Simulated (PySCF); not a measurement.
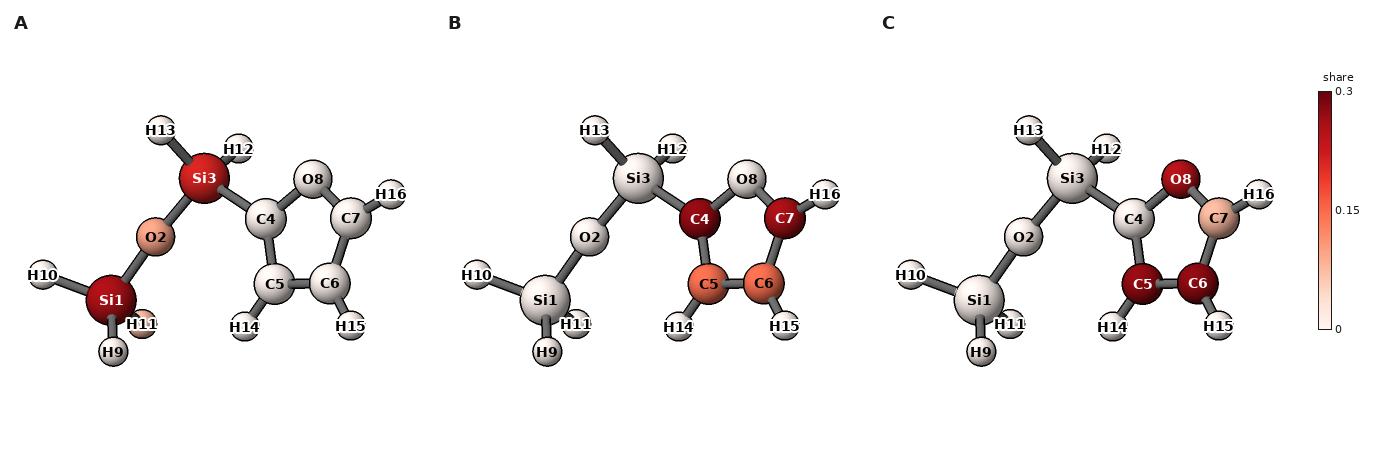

Each panel colours the atoms by their Löwdin share in one orbital (up to four of the largest shares; other atoms are shown as zero). The geometry was computed by an optimisation with GFN2-xTB. No frequency run is at hand to confirm it as a minimum. Method: CAM-B3LYP/def2-SVPD (PySCF 2.14.0).

Question: The panels show the HOMO−1, HOMO, LUMO, in some order. Which is which?

Answer: A: LUMO, 0.78 eV; Si1 0.25, Si3 0.21, O2 0.09, H11 0.07
B: HOMO, −8.01 eV; C4 0.27, C7 0.26, C5 0.14, C6 0.14
C: HOMO−1, −9.61 eV; C6 0.27, C5 0.27, O8 0.25, C7 0.08

The geometry is semi-empirical. Around Si such bond lengths and angles can be off by a tenth of an ångström or more and by several degrees, and values that hang on the shape move with them.

Cost: the TDDFT CAM-B3LYP/def2-SVPD run behind this (16 atoms in its input) took 81 s of wall time on one thread of Arm Neoverse V1, with a peak memory of 1 GiB. The host was shared with other jobs, which can slow a run.
